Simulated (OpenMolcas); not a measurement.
# A workflow on NS (SMILES [N]=S)

Wanted: a series of 9 runs (ROHF/cc-pVTZ, CASSCF(11,8)/cc-pVTZ, CASPT2(11,8)/cc-pVTZ, CASPT2[IPEA 0](11,8)/cc-pVTZ, SC-NEVPT2(11,8)/cc-pVTZ, PC-NEVPT2(11,8)/cc-pVTZ, MC-PDFT[tPBE](11,8)/cc-pVTZ, MC-PDFT[ftPBE](11,8)/cc-pVTZ, and more) of NS. 

Program for the calculation: OpenMolcas 26.06.

## Step 1: The structure to begin with

The species is NS (2 atoms), meant as a doublet with charge 0. SMILES: `[N]=S`. The coordinates come from a PBE0-D4/def2-TZVP relaxation.

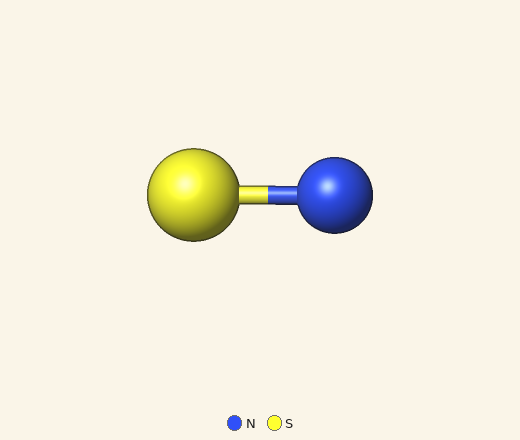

The structure, seen from a chosen angle (nitrogen blue, sulfur yellow).

## Step 2: A single-point energy at ROHF/cc-pVTZ (run 1)

Input file step1.input:

```
* NS Hartree-Fock
&GATEWAY
BasLib=$CurrDir
Coord
2
angstrom
N        0.000000       0.000000      -0.011220
S        0.000000       0.000000       1.474400
Basis=cc-pVTZ
Group=NoSym
&SEWARD
&SCF
UHF
Spin=2
PrOrbitals=0
&RASSCF
FileOrb=$Project.UnaOrb
Spin=2
Nactel=1 0 0
Inactive=11
Ras2=1
OutOrbitals=Canonical
OrbListing=Nothing
```

The basis set cc-pVTZ is read from a file made from the Basis Set Exchange's data (not shown).

Started as:

```console
export MOLCAS_MEM=1860
pymolcas step1.input > step1.log
```

What it wrote:

```text
--- Start Module: gateway ---
[...]
--- Stop Module: gateway /rc=_RC_ALL_IS_WELL_ ---
[...]
      Basis functions           64
[...]
--- Start Module: scf ---
[...]
       Convergence after  30 Iterations
[...]
::    Total SCF energy                               -451.9452983112
[...]
      Total spin, S                                     0.5919573985
[...]
--- Stop Module: scf /rc=_RC_ALL_IS_WELL_ ---
[...]
--- Start Module: rasscf ---
[...]
      Number of active orbitals                  1
[...]
      Spin quantum number                      0.5
[...]
      Active orbitals                            1
[...]
      Number of CSFs                             1
[...]
      Number of root(s) required                 1
[...]
      Convergence after 12 iterations
[...]
      printout of CI-coefficients larger than  0.05 for root  1
      energy=    -451.936460
      conf/sym  1     Coeff  Weight
             1  u   1.00000 1.00000
      Natural orbitals and occupation numbers for root  1
      sym 1:   1.000000
      ************************************************************************************************************************
      *                                                    Final results                                                     *
[...]
::    RASSCF root number  1 Total energy:   -451.93646041
[...]
      Total electronic charge=   23.000000
      Total            charge=   -0.000000
[...]
      Dipole Moment (debye):
      Origin of the operator (angstrom)=    0.0000    0.0000    1.0219
                   X= -3.1864E-08               Y=  7.4834E-08               Z=  1.6136E+00           Total=  1.6136E+00
      Quadrupole Moment (debye*angstrom):
[...]
--- Stop Module: rasscf /rc=_RC_ALL_IS_WELL_ ---
[...]
```

It took 10 s on 1 thread of Intel Xeon Platinum 8259CL at 2.50GHz (Skylake/Cascade Lake), shared host; peak memory 0.4 GiB.

## Step 3: The energy at CASSCF(11,8)/cc-pVTZ (run 2)

Input file step2.input:

```
* NS CASSCF

&GATEWAY
 BASLIB=$CurrDir
 COORD
 2
 angstrom
 N        0.000000       0.000000      -0.011220
 S        0.000000       0.000000       1.474400
 BASIS=cc-pVTZ
 GROUP=NoSym

&SEWARD

&RASSCF
 FILEORB=$CurrDir/step1.RasOrb
 SPIN=2
 NACTEL=11 0 0
 INACTIVE=6
 RAS2=8
 ORBLISTING=Nothing
```

The basis set cc-pVTZ is read from a file made from the Basis Set Exchange's data (not shown).

Started as:

```console
export MOLCAS_MEM=1860
pymolcas step2.input > step2.log
```

What it wrote:

```text
--- Start Module: gateway ---
[...]
--- Stop Module: gateway /rc=_RC_ALL_IS_WELL_ ---
--- Start Module: seward ---
[...]
      Basis functions           64
--- Stop Module: seward /rc=_RC_ALL_IS_WELL_ ---
[...]
--- Start Module: rasscf ---
[...]
      Number of active orbitals                  8
[...]
      Spin quantum number                      0.5
[...]
      Active orbitals                            8
[...]
      Number of CSFs                          1008
[...]
      Number of root(s) required                 1
[...]
      Convergence after 11 iterations
[...]
      printout of CI-coefficients larger than  0.05 for root  1
      energy=    -452.035163
      conf/sym  11111111     Coeff  Weight
             1  22222u00   0.96025 0.92208
             8  22220u20   0.15673 0.02456
            23  222ud2u0  -0.10023 0.01005
            25  222uu2d0  -0.09426 0.00889
            76  22u2duud   0.06195 0.00384
            79  22u2uudd  -0.06715 0.00451
[...]
      Natural orbitals and occupation numbers for root  1
      sym 1:   1.997014   1.991701   1.969771   1.970756   1.911923   1.028175   0.096937   0.033723
      ************************************************************************************************************************
      *                                                    Final results                                                     *
[...]
::    RASSCF root number  1 Total energy:   -452.03516328
[...]
      Total electronic charge=   23.000000
      Total            charge=   -0.000000
[...]
      Dipole Moment (debye):
      Origin of the operator (angstrom)=    0.0000    0.0000    1.0219
                   X=  3.7298E-12               Y= -8.0306E-12               Z=  1.7176E+00           Total=  1.7176E+00
      Quadrupole Moment (debye*angstrom):
[...]
--- Stop Module: rasscf /rc=_RC_ALL_IS_WELL_ ---
[...]
```

Wall time 6 s (1 thread of Intel Xeon Platinum 8259CL at 2.50GHz (Skylake/Cascade Lake), shared host); peak memory 0.4 GiB.

## Step 4: A single-point energy at CASPT2(11,8)/cc-pVTZ (run 3)

Input file step3.inp:

```
&GATEWAY
 BASLIB
 $CurrDir
 COORD
 2
 angstrom
 N        0.000000       0.000000      -0.011220
 S        0.000000       0.000000       1.474400
 BASIS
 cc-pVTZ
 GROUP
 NoSym

&SEWARD

&RASSCF
 FILEORB
 $CurrDir/step2.RasOrb
 SPIN
 2
 NACTEL
 11 0 0
 INACTIVE
 6
 RAS2
 8
 ORBLISTING
 Nothing

&CASPT2
 IPEA
 0.25
 IMAGINARY
 0.1
 FROZEN
 6
```

The basis set cc-pVTZ is read from a file made from the Basis Set Exchange's data (not shown).

Started as:

```console
export MOLCAS_MEM=1860
pymolcas step3.inp > step3.log
```

What it wrote:

```text
--- Start Module: gateway ---
[...]
--- Stop Module: gateway /rc=_RC_ALL_IS_WELL_ ---
[...]
      Basis functions           64
[...]
--- Start Module: rasscf ---
[...]
      Number of active orbitals                  8
[...]
      Spin quantum number                      0.5
[...]
      Active orbitals                            8
[...]
      Number of CSFs                          1008
[...]
      Number of root(s) required                 1
[...]
      Convergence after  7 iterations
[...]
      printout of CI-coefficients larger than  0.05 for root  1
      energy=    -452.035163
      conf/sym  11111111     Coeff  Weight
             1  22222u00  -0.96026 0.92209
             8  22220u20  -0.15673 0.02456
            23  222ud2u0   0.10023 0.01005
            25  222uu2d0   0.09426 0.00889
            76  22u2duud  -0.06195 0.00384
            79  22u2uudd   0.06714 0.00451
[...]
      Natural orbitals and occupation numbers for root  1
      sym 1:   1.997014   1.991701   1.969775   1.970759   1.911929   1.028172   0.096931   0.033717
      ************************************************************************************************************************
      *                                                    Final results                                                     *
[...]
::    RASSCF root number  1 Total energy:   -452.03516328
[...]
      Total electronic charge=   23.000000
      Total            charge=   -0.000000
[...]
      Dipole Moment (debye):
      Origin of the operator (angstrom)=    0.0000    0.0000    1.0219
                   X=  8.9039E-13               Y= -5.7432E-13               Z=  1.7177E+00           Total=  1.7177E+00
      Quadrupole Moment (debye*angstrom):
[...]
--- Stop Module: rasscf /rc=_RC_ALL_IS_WELL_ ---
[...]
--- Start Module: caspt2 ---
[...]
 ###    WARNING: User changed nr of frozen orbitals.                         ###
 ###############################################################################
[...]
      E2 (Variational):          -0.2612291372
      Total energy:            -452.2963924144
[...]
      Reference weight:           0.91935
[...]
::    CASPT2 Root  1     Total energy:   -452.29639241
[...]
--- Stop Module: caspt2 /rc=_RC_ALL_IS_WELL_ ---
[...]
```

Wall time 6.6 s (1 thread of Intel Xeon Platinum 8259CL at 2.50GHz (Skylake/Cascade Lake), shared host); peak memory 0.4 GiB.

Runs 4 to 8 aren't shown in full; the table further down has their settings and results.

## Step 5: The energy at MRCI(11,8)/cc-pVTZ (run 9)

Input file step9.input:

```
* NS MRCI

&GATEWAY
  BasLib=$CurrDir
  Coord
  2
  angstrom
  N        0.000000       0.000000      -0.011220
  S        0.000000       0.000000       1.474400
  Basis=cc-pVTZ
  Group=NoSym

&SEWARD

&RASSCF
  FileOrb=$CurrDir/step2.RasOrb
  Spin=2
  Nactel=11 0 0
  Inactive=6
  Ras2=8
  OrbListing=Nothing

&MOTRA
  LumOrb
  Frozen=6

&GUGA
  Electrons=11
  Spin=2
  Inactive=0
  Active=8
  CIAll=1

&MRCI
  SDCI
```

The basis set cc-pVTZ is read from a file made from the Basis Set Exchange's data (not shown).

Started as:

```console
export MOLCAS_MEM=1860
pymolcas step9.input > step9.log
```

What it wrote:

```text
--- Start Module: gateway ---

                                              &GATEWAY

                       available to each process: 1.9 GB of memory, 1 thread

 Basis Set     1 Label: N.CC-PVTZ
 Basis set is read from library:.
 basistype.tbl is not found

 Basis Set     2 Label: S.CC-PVTZ
 Basis set is read from library:.
 basistype.tbl is not found

++    Symmetry information:
      ---------------------

                    Character Table for C1

                             E
                    a        1  x, y, xy, Rz, z, xz, Ry, yz, Rx, I
--

++    Basis set information:
      ----------------------

      Basis set label: N.CC-PVTZ.........

[... 169 lines left out ...]
      Convergence after  7 iterations
[... 11 lines left out ...]
      energy=    -452.035163
[... 11 lines left out ...]
      *                                                    Final results                                                     *
[... 16 lines left out ...]
      Final state energy(ies):
[... 32 lines left out ...]
      Dipole Moment (debye):
[... 39 lines left out ...]
      *** WARNING: Default frozen orbitals is overwritten by user input.
[... 1078 lines left out ...]
 This error may be due to a bug.
[... 1 line left out ...]
  If there is no input errors, please report
[... 2 lines left out ...]
--- Stop Module: guga /rc=-6 ---

.########################.
.# Non-zero return code #.
.########################.

    Timing: Wall=4.46 User=3.59 System=0.82
```

Wall time 4.8 s (1 thread of Intel Xeon Platinum 8259CL at 2.50GHz (Skylake/Cascade Lake), shared host); peak memory 0.4 GiB.

The program stopped with an error.

## Step 6: All runs side by side

| run | level | active rule | inactive | energy (Eh) | dipole moment (D) of the reference | wall time |
| --- | --- | --- | --- | --- | --- | --- |
| 1 | ROHF/cc-pVTZ | – | – | -451.936460 | 1.61 | 10 s |
| 2 | CASSCF(11,8)/cc-pVTZ | full valence | 6 | -452.035163 | 1.72 | 6 s |
| 3 | CASPT2(11,8)/cc-pVTZ | full valence | 6 | -452.296392 | 1.72 | 6.6 s |
| 4 | CASPT2[IPEA 0](11,8)/cc-pVTZ | full valence | 6 | -452.302653 | 1.72 | 6 s |
| 5 | SC-NEVPT2(11,8)/cc-pVTZ | full valence | 6 | -452.273167 | 1.72 | 6.3 s |
| 6 | PC-NEVPT2(11,8)/cc-pVTZ | full valence | 6 | -452.278394 | 1.72 | 6.3 s |
| 7 | MC-PDFT[tPBE](11,8)/cc-pVTZ | full valence | 6 | -452.636852 | 1.72 | 5.4 s |
| 8 | MC-PDFT[ftPBE](11,8)/cc-pVTZ | full valence | 6 | -452.731385 | 1.72 | 5.7 s |
| 9 | MRCI(11,8)/cc-pVTZ | full valence | 6 | crashed | – | 4.8 s |

## Step 7: What came out

| quantity | value |
| --- | --- |
| run 8, MC-PDFT[ftPBE](11,8)/cc-pVTZ: total energy | -452.73138 Eh |
| run 8, MC-PDFT[ftPBE](11,8)/cc-pVTZ: dipole moment (CASSCF density) | 1.72 D |

What this shows: Below the ROHF energy at the same shape and in the same basis (cc-pVTZ): CASSCF(11,8) -98.7 mEh; CASPT2(11,8) -359.9 mEh; CASPT2[IPEA 0](11,8) -366.2 mEh; SC-NEVPT2(11,8) -336.7 mEh; PC-NEVPT2(11,8) -341.9 mEh. Active-space methods hold only the correlation inside their space unless a perturbation or CI step follows. All runs together took 57 s, the longest 10 s. 1 of the 9 runs did not end normally.
